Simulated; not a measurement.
# States layer by layer in Se/Rh(111)

The density of states of Se/Rh(111), projected onto the atoms of each layer (PBE, 6 × 6 k-points in the plane). Symbols along the top name the layers, the dashed line is the Fermi level. The brightest or darkest 1 % of values share one colour.

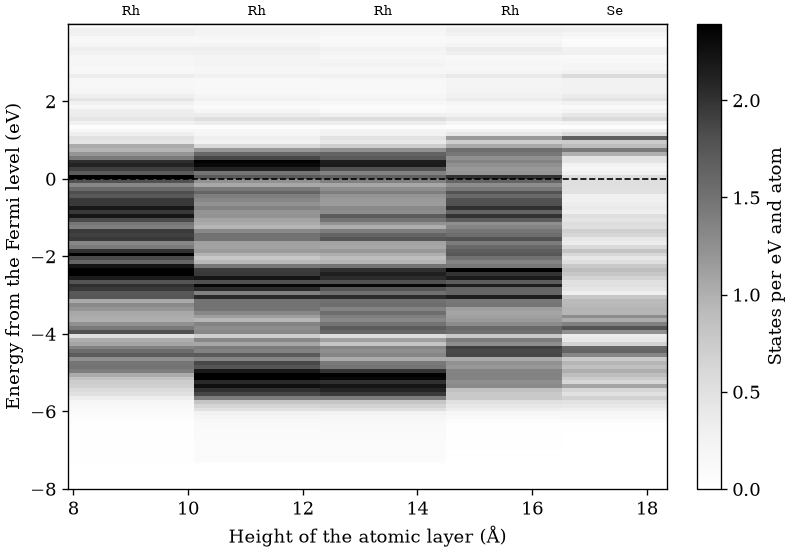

Within 1 eV of the Fermi level the Rh layer at 9.0 Å has the most states, 1.70 per eV and atom, and the Se layer at 17.4 Å (one atom a cell, where full layers have four) the fewest, 0.53. There is one Se atom to 25.0 Å² of surface. Se sits on the upper face alone, in fcc hollows; whether it would rather sit elsewhere isn't told here. The lower face is bare.

Unless a measurement is named, the values are calculated.

Cost of the run (relaxation of atoms and DOS, PBE, Rh16Se, 17 atoms, k-mesh 6×6×1, cutoff 420 eV): 2.1 min of wall time on 4 threads of Arm Neoverse V1, shared host.
